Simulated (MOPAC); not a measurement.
**CH3ClSi (SMILES C[Si]Cl) at PM6-D3**

What is the vertical ionisation energy of CH3ClSi at PM6-D3? 

The calculation is run with MOPAC 23.2.5.

5 further runs of the same task are left out: 5 set aside as unsound or not needed.

## Step 1: The system as given

CH3ClSi: 6 atoms, total charge 0, spin state singlet. As SMILES, `C[Si]Cl`. Geometry: optimised at PM6-D3.

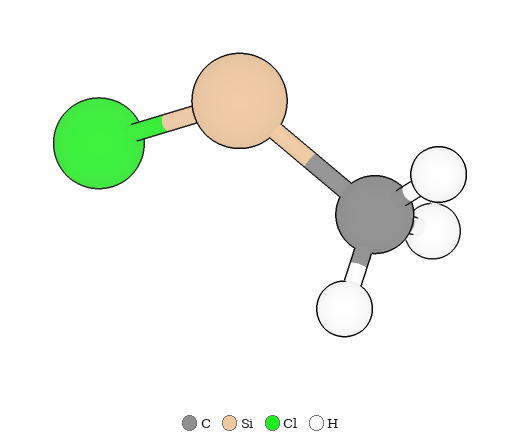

The structure, seen from a chosen angle (carbon grey, silicon light orange, chlorine green, hydrogen white).

## Step 2: Vibrational wavenumbers at PM6-D3

The input, mol.mop:

```
PM6-D3 FORCE THERMO AUX(PRECISION=6) THREADS=1
CH3ClSi

C     -0.576913 1     0.481758 1    -0.182228 1
Si     0.300501 1    -0.624988 1     1.057322 1
Cl     1.993396 1    -1.692138 1     0.478004 1
H      0.052619 1     1.297771 1    -0.568245 1
H     -1.445545 1     0.947619 1     0.317901 1
H     -0.958983 1    -0.056686 1    -1.062639 1
```

Launch:

```bash
mopac mol.mop
```

mol.out:

```text
MOPAC v23.2.5
PM6-D3 CALCULATION RESULTS
[...]
           Empirical Formula: C H3 Si Cl  =     6 atoms
      MOLECULAR POINT GROUP   :   Cs
[...]
 DIPOLE           X         Y         Z       TOTAL
 POINT-CHG.    -0.362    -2.075    -0.000     2.107
 HYBRID        -1.693     0.984     0.000     1.958
 SUM           -2.056    -1.092    -0.000     2.328
          GRADIENT NORM =   0.06095
[...]
          ZERO POINT ENERGY      20.148 KCAL/MOL
[...]
 FREQUENCY            61.42         C 1 -- H 5         +33.8% (820.3%)      0.0%
[...]
 FREQUENCY            81.99         C 1 -- Si2         +27.9% (552.6%)      1.8%
[...]
 FREQUENCY          1209.64         C 1 -- H 5         +31.1% ( 55.3%)      6.2%
[...]
 FREQUENCY          2666.46         C 1 -- H 5         +73.0% ( 87.7%)     99.6%
[...]
 FREQUENCY          2668.33         C 1 -- H 4         +49.2% ( 72.2%)     97.7%
[...]
 FREQUENCY          2745.21         C 1 -- H 4         +37.5% ( 59.1%)     96.9%
[...]
   TEMP. (K)   PARTITION FUNCTION   H.O.F.    ENTHALPY  HEAT CAPACITY ENTROPY
                                   KCAL/MOL   CAL/MOLE    CAL/K/MOL  CAL/K/MOL
 298.00  VIB.     0.1668D+02                  1510.2226     9.0076    10.6601
         ROT.     0.5152D+05                   888.2803     2.9808    24.5413
         INT.     0.8592D+06                  2398.5029    11.9884    35.2014
         TRA.     0.6733D+27                  1480.4672     4.9680    38.9970
         TOT.                        3.118    3878.9701    16.9564    74.1983
 200.00  VIB.     0.6948D+01                   747.8036     6.4905     7.5911
         ROT.     0.2832D+05                   596.1613     2.9808    23.3526
[...]
           FORCE CONSTANT IN CARTESIAN COORDINATES (Millidynes/A)
    ATOM   CHEMICAL       X               Y               Z
   NUMBER   SYMBOL  FORCE CONSTANT  FORCE CONSTANT  FORCE CONSTANT
      1       C        5.416007        5.281967        5.101104
      2      Si        3.893494        1.165440        0.071632
      3      Cl        0.604200        1.248917        0.002183
      4       H        1.001274        1.179079        2.744486
      5       H        0.793399        3.619123        0.481748
      6       H        1.001335        1.179202        2.744301
[...]
 * JOB ENDED NORMALLY *
[...]
```

It took 0.16 s on 1 thread of Arm Neoverse N1, shared host.

## Step 3: The doublet cation: the energy at PM6-D3

The input, input.mop:

```
PM6-D3 CHARGE=1 UHF DOUBLET DISP 1SCF AUX(PRECISION=6) T=10M THREADS=1
CH3ClSi

C -0.576913 1 0.481758 1 -0.182228 1
Si 0.300501 1 -0.624988 1 1.057322 1
Cl 1.993396 1 -1.692138 1 0.478004 1
H 0.052619 1 1.297771 1 -0.568245 1
H -1.445545 1 0.947619 1 0.317901 1
H -0.958983 1 -0.056686 1 -1.062639 1
```

Launch:

```bash
mopac input.mop
```

input.out:

```text
MOPAC v23.2.5
PM6-D3 CALCULATION RESULTS
[...]
           Empirical Formula: C H3 Si Cl  =     6 atoms
      MOLECULAR POINT GROUP   :   Cs
[...]
     SCF FIELD WAS ACHIEVED
[...]
                              SUM =        179.62624 KCAL/MOL = FINAL HEAT OF FORMATION
          TOTAL ENERGY            =       -482.61632 EV
          ELECTRONIC ENERGY       =      -1105.92240 EV
          CORE-CORE REPULSION     =        623.30609 EV
          COSMO AREA              =        111.57 SQUARE ANGSTROMS
          COSMO VOLUME            =        100.10 CUBIC ANGSTROMS
          IONIZATION POTENTIAL    =         13.414086 EV
          ALPHA SOMO LUMO (EV)    =        -13.414 -6.080
          BETA  SOMO LUMO (EV)    =        -16.170 -7.546
          NO. OF ALPHA ELECTRONS  =          9
          NO. OF BETA  ELECTRONS  =          8
          MOLECULAR WEIGHT        =         78.5732         POINT GROUP:  Cs
[...]
                             CARTESIAN COORDINATES
   1    C       -0.576913000     0.481758000    -0.182228000
   2   Si        0.300501000    -0.624988000     1.057322000
   3   Cl        1.993396000    -1.692138000     0.478004000
   4    H        0.052619000     1.297771000    -0.568245000
   5    H       -1.445545000     0.947619000     0.317901000
   6    H       -0.958983000    -0.056686000    -1.062639000
           Empirical Formula: C H3 Si Cl  =     6 atoms
      MOLECULAR POINT GROUP   :   Cs
[...]
              NET ATOMIC CHARGES AND DIPOLE CONTRIBUTIONS
  ATOM NO.   TYPE          CHARGE      No. of ELECS.   s-Pop       p-Pop       d-Pop
    1          C          -0.738418        4.7384     1.09732     3.64110
    2         Si           1.093914        2.9061     1.46555     1.04159     0.39895
    3         Cl          -0.058540        7.0585     1.99517     5.06144     0.00193
    4          H           0.237341        0.7627     0.76266
    5          H           0.228296        0.7717     0.77170
    6          H           0.237407        0.7626     0.76259
 DIPOLE           X         Y         Z       TOTAL
 POINT-CHG.    -3.822     2.189     1.920     4.804
 HYBRID        -0.446     0.326     0.030     0.553
 SUM           -4.268     2.515     1.949     5.323
[...]
                    (S**2)  =    0.757801
[...]
 * JOB ENDED NORMALLY *
[...]
```

Run time: 0.04 s. Hardware: 1 thread of Arm Neoverse N1, shared host.

## Step 4: Summary of results

At PM6-D3:

| quantity | value |
| --- | --- |
| run 2, PM6-D3: heat of formation | 3.1 kcal/mol |
| run 2, PM6-D3: lowest harmonic wavenumber | 61 cm⁻¹ |
| run 2, PM6-D3: highest harmonic wavenumber | 2745 cm⁻¹ |
| run 2, PM6-D3: zero-point energy | 84.3 kJ/mol |
| doublet cation: total energy | -17.73582 Eh |
| doublet cation: HOMO energy (over α and β) | -13.41 eV |
| doublet cation: LUMO energy (over α and β) | -7.55 eV |
| doublet cation: dispersion energy | -1.97 kJ/mol |
| doublet cation: heat of formation | 179.6 kcal/mol |
| doublet cation: ⟨S²⟩ | 0.758 |
| vertical ionisation energy (to the doublet cation) | 7.654 eV |

What this shows: The vertical ionisation energy comes to 7.65 eV (177 kcal/mol). All 12 modes (run 2, PM6-D3) are real, so the shape is a minimum at this level.
